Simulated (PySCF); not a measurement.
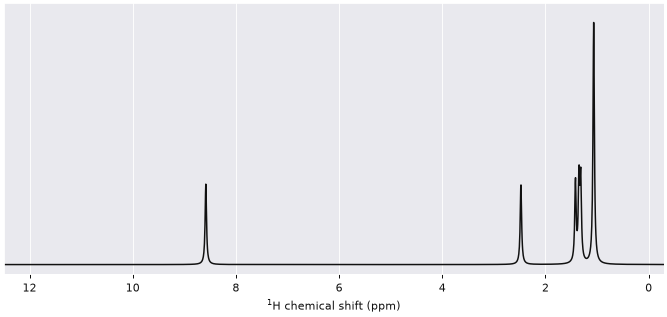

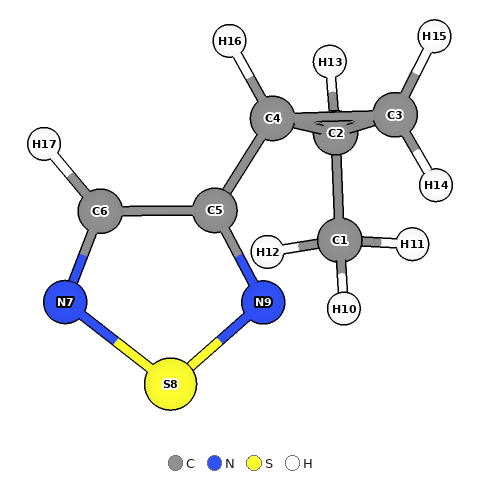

Spectrum and numbered structure of C₆H₈N₂S, SMILES C[C@@H]1C[C@@H]1c1cnsn1. GIAO shifts, PBE0/pcSseg-1 (IEF-PCM chloroform) in PySCF, at a PBE0-D3(BJ)/def2-SVP geometry (no frequency check), against TMS for ¹H computed at the same level. fully decoupled, line heights follow the number of nuclei, widths are arbitrary (no quadrupolar broadening); values of one conformer, averaged over methyl-type rotors and exact or near symmetry; other conformers aren't averaged in.

### Assign the ¹H signals to the numbered atoms.

```csv
δ (ppm),nuclei,atoms
8.58,1,H17
2.48,1,H16
1.42,1,H13
1.35,1,H14
1.32,1,H15
1.07,3,"H10, H11, H12"
```

The order of signals that lie close, as those under 0.08 ppm apart, is within the error of the method.

Run time: the PBE0/pcSseg-1 NMR shielding run behind this (17 atoms in its input) took 66 s (wall time) on one thread of Arm Neoverse N1, with a peak memory of 1 GiB. The host was shared with other jobs.
